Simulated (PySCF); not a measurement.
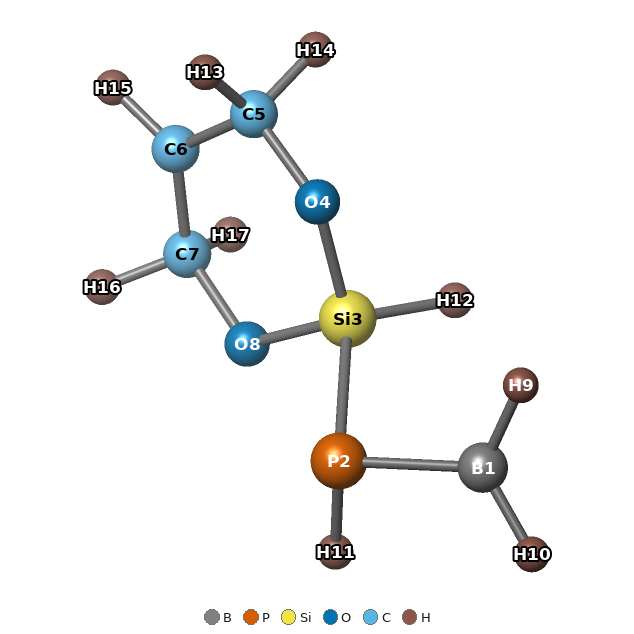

Charge 0, doublet. Computed geometry: GFN2-xTB optimisation. No frequency run is at hand to confirm it as a minimum. Computed with UKS B3LYP, pcH-1 on B C H O P Si, non-relativistic (PySCF 2.14.0). Fermi-contact and spin-dipolar terms alone, no spin-orbit part.

**Which nucleus has the largest dipolar (anisotropic) hyperfine coupling?**

13C at C6: principal values −80.6, −79.7, 160.4 MHz.

List the isotropic and dipolar parts for the nuclei with the largest dipolar parts, one of each equivalent set.

```json
{"atom": "C6", "isotope": "13C", "a_iso (MHz)": "93.7", "dipolar part (MHz)": "−80.6, −79.7, 160.4"}
{"atom": "H15", "isotope": "1H", "a_iso (MHz)": "−60.9", "dipolar part (MHz)": "−37.8, −1.2, 39.0"}
{"atom": "H16", "isotope": "1H", "a_iso (MHz)": "78.2", "dipolar part (MHz)": "−5.4, −4.5, 10.0"}
{"atom": "H13", "isotope": "1H", "a_iso (MHz)": "82.8", "dipolar part (MHz)": "−5.4, −4.6, 9.9"}
{"atom": "H14", "isotope": "1H", "a_iso (MHz)": "152.9", "dipolar part (MHz)": "−6.0, −2.1, 8.1"}
{"atom": "H17", "isotope": "1H", "a_iso (MHz)": "153.0", "dipolar part (MHz)": "−6.0, −2.1, 8.1"}
{"atom": "C7", "isotope": "13C", "a_iso (MHz)": "−37.1", "dipolar part (MHz)": "−2.8, −0.6, 3.4"}
{"atom": "C5", "isotope": "13C", "a_iso (MHz)": "−37.0", "dipolar part (MHz)": "−2.8, −0.5, 3.3"}
```

The geometry is semi-empirical. Around B, P, Si such bond lengths and angles can be off by a tenth of an ångström or more and by several degrees, and values that hang on the shape move with them.

The PySCF run behind this (17 atoms in its input) needed 2.2 min (wall time) on one thread of Arm Neoverse V2, with a peak memory of 1.1 GiB. The host was shared with other jobs, which can slow a run.
